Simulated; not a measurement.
Run report: PaCoGe, geometry relaxation (part 1 of 2)

- system: PaCoGe (3 atoms in the cell)
- method: DFT PBEsol, scalar-relativistic, plane waves, PAW

The structure was built on a prototype by a generator; it need not be a known phase. The run did not end well. It belongs to a series of runs on one base structure; here: volume × 1.040.

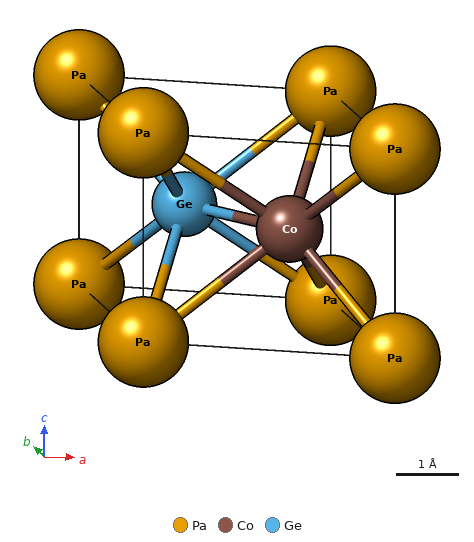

The starting structure (ball-and-stick view of the cell of the calculation, seen slightly off an axis). Near neighbours in the crystal (not all of them lie inside the picture): Pa has 6 Co at 2.99 Å and 6 Ge at 2.99 Å; Co has 3 Ge at 2.44 Å and 6 Pa at 2.99 Å; Ge has 3 Co at 2.44 Å and 6 Pa at 2.99 Å.

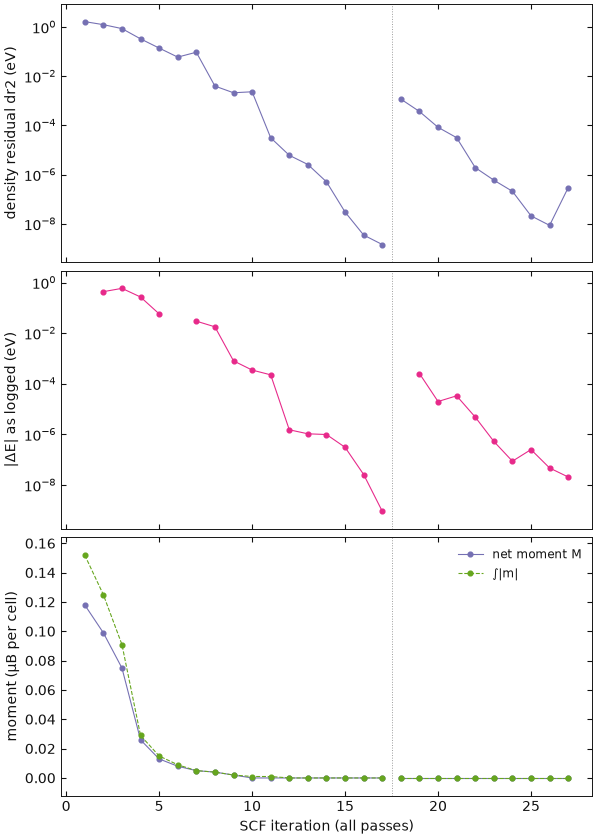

Convergence of the self-consistent field: density residual dr2, size of the energy change and magnetic moment against the SCF iteration. The dotted lines part the SCF passes of the relaxation: geometry steps, rejected trials and re-solves on a re-selected basis. The passes take 17 and 10 iterations. The net moment goes from 0.1 to 0.0 μB per cell, and ∫|m| falls to zero.

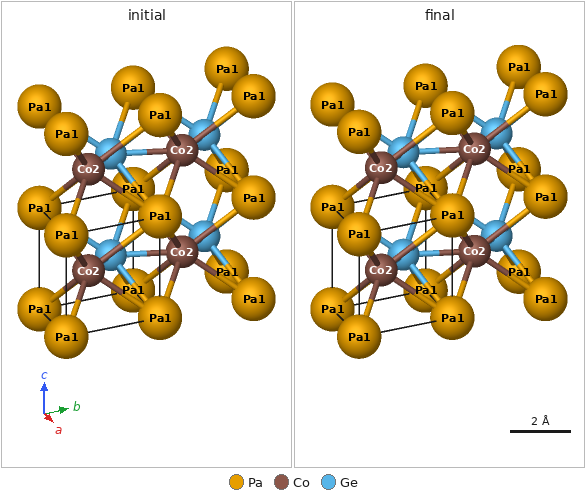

Before (left) and after (right) the relaxation, at one scale (ball-and-stick view of the cell of the calculation, repeated 1 × 2 × 2, seen slightly off an axis). The run was cut off at its time limit before the relaxation converged, so the last structure is only a point on the way. No atom moves by more than 0.005 Å relative to the cell. The drawn cell changes at constant volume: a = b 4.219 → 4.198 Å (−0.5 %), c 3.467 → 3.501 Å (+1.0 %). Among the contacts that change: Co2–Ge3 2.436 → 2.424 Å. The space group stays P-6m2 (No. 187). After 1 geometry step the energy has fallen by 1.3 meV per atom. All forces vanish by symmetry, so only the cell relaxes. Pressure: −5.90 GPa at the start and −5.46 GPa at the end. (Atoms are counted from 1 in the order of the input.)

The input that produced these results follows, with the program's output.

### The input
```yaml
crystal:
  lattice:
    - [4.218679933, 1.0e-10, 0.0]
    - [-2.1093399666, 3.6534839924, 0.0]
    - [0.0, 0.0, 3.4674983083]
  atoms:
    - { symbol: Pa, position: [0.0, 0.0, 0.0], spin: 0.05 }
    - { symbol: Co, position: [0.6666666667, 0.3333333333, 0.5], spin: 0.05 }
    - { symbol: Ge, position: [0.3333333333, 0.6666666667, 0.5] }
basis:
  ecutwfc: 420
  ecutrho_ratio: 4
kpoints:
  mp_grid: { grid: [8, 8, 10] }
hamiltonian:
  xc: pbesol
scf:
  occupations: { method: gaussian, width: 0.05 }
output:
  forces: true
  stress: true
  eigenvalues: true
  populations: true
  write_density: true
  write_potential: true
  elf: true
  volumetric_format: npy
magnetization:
  spin_polarized: true
relax:
  f_tol: 0.01
  max_steps: 40
  cell: { stress_tol: 0.1, fix: [volume] }
```

Command:
```bash
dft run input.yaml --threads 4 --pin off --max-ram 4096MiB --backend cpu --events-out ev --progress --plain --runs-dir out
```

### The program's output
```
Warning: where an SCF of this run starts from atoms to list the orders of its open shells, Pa (site 0, from 0) starts with 1.24 μB on its 5f shell, in the place of the 0.05 μB that the deck gives it: an open f shell starts with all that it can hold by Hund's first rule. To start from spheres of the given moment, type scf.initial_density.shell_occupations: []
Pa: projections on atomic orbitals take those of the free atom [Xe 4f14 5d10] 5f2 6s2 6p6 6d1 7s2, of charge +0.00 (hamiltonian.pseudopotentials.projection_atoms); the dataset's partial waves leave at most 6.5e-5 of an orbital's norm unspanned inside its sphere
band count auto-derived: 32 (N_el = 44.0; filled up to band 22; 27 by the electrons, moments and atoms)
Engine: dft, aarch64-unknown-linux-gnu
Pseudopotentials: kind: paw
Pseudopotential: Pa, paw, valence charge 13, recommended cutoff 420 eV (normal), Pa.paw
Pseudopotential: Co, paw, valence charge 17, recommended cutoff 420 eV (normal), Co.paw
Pseudopotential: Ge, paw, valence charge 14, recommended cutoff 420 eV (normal), Ge.paw
Functional definition: PBEsol
  exchange = pbesol_x
  correlation = pbesol_c
Crystal: 3 atoms, lattice volume = 53.444 Å³
Basis set: ecut = 420 eV, 1049 PW (Γ), exchange–correlation on 60×60×48 points (8 copies of the dense FFT grid, shifted against one another)
Bands: 32, of which v1, the nominal top of the filled ones, is band 22 counted from 1 (21 counted from 0)
Symmetry: 12 space group operations
Space group: P-6m2 (ITA 187), of the structure as read, at distance tolerance 3.8e-5 Å
Magnetic group: BNS 187.209 (UNI 1439), of the structure as read, at distance tolerance 3.8e-5 Å
k-points: 60 of 640 (time reversal used)
Non-local potential: Pa, projectors of the file, l = 0: 3, l = 1: 2, l = 2: 2, l = 3: 3
Non-local potential: Co, projectors of the file, l = 0: 3, l = 1: 2, l = 2: 3, l = 3: 1
Non-local potential: Ge, projectors of the file, l = 0: 2, l = 1: 2, l = 2: 3, l = 3: 1
PAW form: soft (Blöchl's): semilocal exchange-correlation on the pseudo side does not see the compensation charge
PAW frozen core: Pa, regenerated for the run's functional, and the local potential with it (the file was generated under x = pbe(κ = 0.804, μ = 0.2195149727645171), c = pbe(β = 0.06672455060314922))
PAW frozen core: Co, regenerated for the run's functional, and the local potential with it (the file was generated under x = pbe(κ = 0.804, μ = 0.2195149727645171), c = pbe(β = 0.06672455060314922))
PAW frozen core: Ge, regenerated for the run's functional, and the local potential with it (the file was generated under x = pbe(κ = 0.804, μ = 0.2195149727645171), c = pbe(β = 0.06672455060314922))
PAW one-centre angular grid: Pa, 590 points (default); XC on 64 Gauss nodes
PAW one-centre angular grid: Co, 590 points (default); XC on 64 Gauss nodes
PAW one-centre angular grid: Ge, 590 points (default); XC on 64 Gauss nodes
Initial density: superposition of atomic densities (chi_scale 0.1, normalization cell)
Starting moments: Σ|m| = 0.1 μB on 2 of 3 sites
Initial wavefunctions: pseudopotential atomic-orbital guess
Functional: x = pbesol(κ = 0.804, μ = 0.12345679012345678), c = pbesol(β = 0.046)
```

Run time: a run of the PBEsol fixed-volume relaxation behind this (3 atoms in its input) was stopped at its time limit after 36 s of wall time on 4 threads (processor not recorded). The program was a development build.
